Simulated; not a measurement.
# C$_{3}$Ge$_{2}$: one change and its effect

System: C$_{3}$Ge$_{2}$, multiplicity 5.
Method of run A: UKS PBE-D4/def2-SVP.

The geometry: PBE-D4/def2-SVP start. Text and figures count atoms from 1; the logs count them from 0 in places.

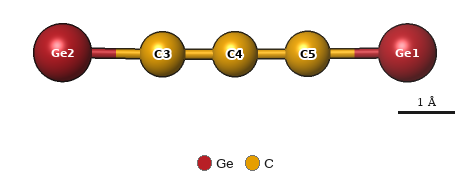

Fig. 1: The structure as given in the input (ball-and-stick view, seen on its broad side; atoms are numbered from 1 in the order of the input). Sticks mark near contacts. Bond lengths as drawn: C–C 1.30 Å and C–Ge 1.79 Å.

**Input, run A**
```yaml
crystal:
  periodic: [false, false, false]
  atoms:
    - {symbol: Ge, position_ang: [-1.635956, -2.408109, 1.050294]}
    - {symbol: Ge, position_ang: [1.637284, 2.418749, -1.023192]}
    - {symbol: C, position_ang: [0.681863, 1.015047, -0.450034]}
    - {symbol: C, position_ang: [-0.000229, -0.004288, -0.010393]}
    - {symbol: C, position_ang: [-0.682962, -1.021410, 0.433334]}
basis:
  gaussian: {orbitals: def2-SVP}
magnetization: {spin_polarized: true, initial_magnetization: 4}
hamiltonian: {xc: pbe, dispersion: d4}
scf: {lower_state_search: "off"}
output: {orbitals: {seedname: orbitals}}
relax: {f_tol: 0.02, max_steps: 100}
```

Launched with:
```bash
dft run in.yaml --threads 4 --pin off --events-out ev --progress --plain --max-ram 4787MiB
```

Hardware: 4 threads of Arm Neoverse V2, 23 GiB of memory available, shared host.

**Output, shortened to warnings, some set-up lines, iterations and results (run A)**
```
[...]
mean field evaluation 1: about -116061.8779 eV, gradient 7.9e1 eV
mean field evaluation 2: about -115583.4891 eV, gradient 1.9e2 eV
mean field evaluation 4: about -116094.5427 eV, gradient 3.9e1 eV
mean field evaluation 8: about -116103.5170 eV, gradient 3.5e-1 eV
mean field evaluation 16: about -116103.4367 eV, gradient 1.8e-3 eV
relax step   1: F+E_penalty+E_count = -116103.60366593 eV  Δ(F+E_penalty+E_count) = +0.000e0 eV  max|allowed force component| = 2.507e0 eV/Å  Δτ_max = 0.0000 Å  (20 SCF …
relax step   2: F+E_penalty+E_count = -116103.92037516 eV  Δ(F+E_penalty+E_count) = -3.167e-1 eV  max|allowed force component| = 1.149e0 eV/Å  Δτ_max = 0.0732 Å  (23 SCF …
mean field evaluation 32: about -116103.9003 eV, gradient 4.9e0 eV
relax step   3: F+E_penalty+E_count = -116104.01018225 eV  Δ(F+E_penalty+E_count) = -8.981e-2 eV  max|allowed force component| = 1.763e-1 eV/Å  Δτ_max = 0.0575 Å  (24 SCF …
relax step   4: F+E_penalty+E_count = -116104.01251705 eV  Δ(F+E_penalty+E_count) = -2.335e-3 eV  max|allowed force component| = 3.807e-2 eV/Å  Δτ_max = 0.0136 Å  (24 SCF …
relax step   5: F+E_penalty+E_count = -116104.01205772 eV  Δ(F+E_penalty+E_count) = +4.593e-4 eV  max|allowed force component| = 1.492e-1 eV/Å  Δτ_max = 0.0038 Å  (23 SCF …
relax step   6: F+E_penalty+E_count = -116104.01255180 eV  Δ(F+E_penalty+E_count) = -3.476e-5 eV  max|allowed force component| = 4.770e-3 eV/Å  Δτ_max = 0.0019 Å  (18 SCF …
Total energy: -116104.01258794 eV, -4266.7437644805 hartree
Atom 0 at    -1.709162    -2.524261     1.087255 Å, force    -0.000304    -0.000435    -0.000333 eV/Å
Atom 1 at     1.709275     2.525191    -1.084900 Å, force     0.000233     0.000126    -0.000489 eV/Å
Atom 2 at     0.687378     1.015003    -0.437343 Å, force    -0.003264    -0.004692     0.002074 eV/Å
Atom 3 at    -0.000024    -0.000429    -0.001030 Å, force    -0.000198     0.000231     0.000531 eV/Å
Atom 4 at    -0.687467    -1.015515     0.436028 Å, force     0.003532     0.004770    -0.001783 eV/Å
Dipole moment:     0.000009     0.000056     0.000151 e Å
Checks for a lower state left out: stability, starts, cluster_reference, orbital_swaps, neighbouring_geometries, increment
```

For run B the input was changed thus:
```diff
-magnetization: {spin_polarized: true, initial_magnetization: 4}
+magnetization: {spin_polarized: true, initial_magnetization: 2}
```

Predict how the results change.

With the same method and basis, run B lies 29.9 kcal/mol lower. The HOMO goes from −4.24 to −4.16 eV. On the same kind of shared host run B took about 3.7 times as long.

**Output, shortened to warnings, some set-up lines, iterations and results (run B)**
```
[...]
mean field evaluation 1: about -116073.4453 eV, gradient 6.8e1 eV
mean field evaluation 2: about -115709.3960 eV, gradient 1.8e2 eV
mean field evaluation 4: about -116098.1809 eV, gradient 3.4e1 eV
mean field evaluation 8: about -116105.1287 eV, gradient 5.6e-1 eV
mean field evaluation 16: about -116105.0494 eV, gradient 1.1e-3 eV
mean field evaluation 32: about -116105.0494 eV, gradient 2.7e-4 eV
relax step   1: F+E_penalty+E_count = -116105.21641441 eV  Δ(F+E_penalty+E_count) = +0.000e0 eV  max|allowed force component| = 1.220e0 eV/Å  Δτ_max = 0.0000 Å  (96 SCF …
relax step   2: F+E_penalty+E_count = -116105.29102887 eV  Δ(F+E_penalty+E_count) = -7.461e-2 eV  max|allowed force component| = 5.165e-1 eV/Å  Δτ_max = 0.0351 Å  (78 SCF …
mean field evaluation 64: about -116105.1419 eV, gradient 3.5e-1 eV
relax step   3: F+E_penalty+E_count = -116105.30717049 eV  Δ(F+E_penalty+E_count) = -1.614e-2 eV  max|allowed force component| = 4.517e-2 eV/Å  Δτ_max = 0.0240 Å  (81 SCF …
relax step   4: F+E_penalty+E_count = -116105.30728787 eV  Δ(F+E_penalty+E_count) = -1.174e-4 eV  max|allowed force component| = 8.867e-3 eV/Å  Δτ_max = 0.0024 Å  (70 SCF …
Total energy: -116105.30732234 eV, -4266.7913450920 hartree
Atom 0 at    -1.667124    -2.458237     1.065415 Å, force     0.002871    -0.001791    -0.001551 eV/Å
Atom 1 at     1.668206     2.464095    -1.050001 Å, force    -0.002824    -0.001018    -0.004795 eV/Å
Atom 2 at     0.684080     1.014962    -0.444815 Å, force     0.006552    -0.000666     0.008867 eV/Å
Atom 3 at    -0.000090    -0.002356    -0.005639 Å, force    -0.001110    -0.000327    -0.002412 eV/Å
Atom 4 at    -0.685072    -1.018475     0.435049 Å, force    -0.005489     0.003802    -0.000109 eV/Å
Dipole moment:     0.000675     0.000882     0.003078 e Å
Checks for a lower state left out: stability, starts, cluster_reference, orbital_swaps, neighbouring_geometries, increment
```

**The two runs side by side**

| quantity | run A | run B |
| --- | --- | --- |
| outcome | converged | converged |
| total energy (hartree) | −4266.743764 | −4266.791345 |
| HOMO (eV) | −4.24 | −4.16 |
| LUMO (eV) | −5.14 | −5.14 |
| dipole moment (D) | 0.00 | 0.02 |
| ⟨S²⟩ | 6.014 | 2.005 |
| largest force (eV/Å) | 0.006 | 0.011 |
| basis functions | 106 | 106 |
| wall time (shared host) | 4.9 s | 18 s |
